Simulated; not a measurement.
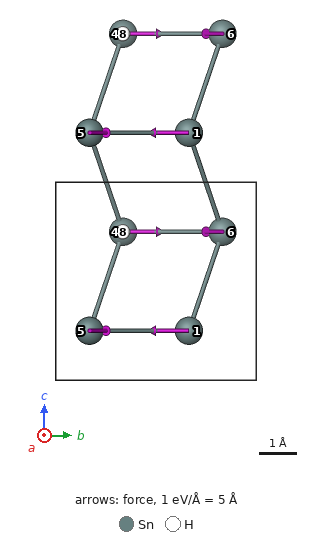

Starting geometry of a crystal of Sn₃H (built on the Ni3Sn (D0_19)_194 type) with the computed forces as purple arrows. Style: ball-and-stick. Shown: the cell of the calculation, repeated 1 × 1 × 2 with one cell outlined, along the a axis.

Case: Ni3Sn (D0_19) type (P6_3/mmc, No. 194).

Method: DFT PBE, scalar-relativistic, plane waves, PAW.

The input:
```yaml
crystal:
  lattice:
    - [6.2618897367, 0.0, 0.0]
    - [-3.1309448683, 5.4229555877, 0.0]
    - [0.0, 0.0, 5.3590126462]
  atoms:
    - { symbol: Sn, position: [0.8320977021, 0.6641954042, 0.25] }
    - { symbol: Sn, position: [0.1679022979, 0.8320977021, 0.75] }
    - { symbol: Sn, position: [0.3358045958, 0.1679022979, 0.25] }
    - { symbol: Sn, position: [0.1679022979, 0.3358045958, 0.75] }
    - { symbol: Sn, position: [0.8320977021, 0.1679022979, 0.25] }
    - { symbol: Sn, position: [0.6641954042, 0.8320977021, 0.75] }
    - { symbol: H, position: [0.3333333333, 0.6666666667, 0.25] }
    - { symbol: H, position: [0.6666666667, 0.3333333333, 0.75] }
basis:
  ecutwfc: 420
kpoints:
  mp_grid: { grid: [6, 6, 8] }
hamiltonian:
  xc: pbe
scf:
  occupations: { method: gaussian, width: 0.1 }
output:
  forces: true
  stress: true
  eigenvalues: true
  write_density: true
  write_potential: true
  elf: true
  volumetric_format: npy
relax:
  adjacent_minimum: "off"
  f_tol: 0.01
  max_steps: 80
  cell: { stress_tol: 0.05 }
```

Launched with:
```bash
dft run input.yaml --threads 1 --pin off --max-ram 2560MiB --backend cpu --events-out ev --progress --plain --runs-dir out
```

Question: What follows when this structure is relaxed?

Answer: It isn't relaxed: the largest force vector, on Sn atoms, is 0.23 eV/Å. The atoms end up moving mostly along the starting forces (cosine between the two patterns 1.00). Over 4 accepted moves (7 points after the start) the energy falls by 15.8 meV per atom. Largest force component: 0.23 eV/Å at the start, 0.0026 eV/Å at the end. The pressure goes from 0.33 to −0.01 GPa. The line search rejected the trial steps at points 3, 5 of the run, counted from 0. At 1 point the geometry stayed and the basis and grid were re-selected for the new cell (energy shift of less than 0.05 meV per atom at most each time). The largest moves relative to the cell, 0.031 Å, are those of Sn1, Sn2, Sn3, Sn4, Sn5 and Sn6. Sn4 goes along [1 2 0]. H stays in place. Cell: a = b 6.262 → 6.382 Å (+1.9 %), c 5.359 → 5.154 Å (−3.8 %). Volume −0.1 %. Some distances before and after: Sn1–Sn3 3.154 → 3.269 Å, Sn1–Sn2 3.240 → 3.194 Å, Sn1–Sn3 (another image) 3.108 → 3.113 Å. The space group stays P6_3/mmc (No. 194). The run took 3.9 min on 1 thread of Intel(R) Xeon(R) Platinum 8259CL CPU @ 2.50GHz (Skylake/Cascade Lake), on a shared host, peak memory 0.64 GiB.
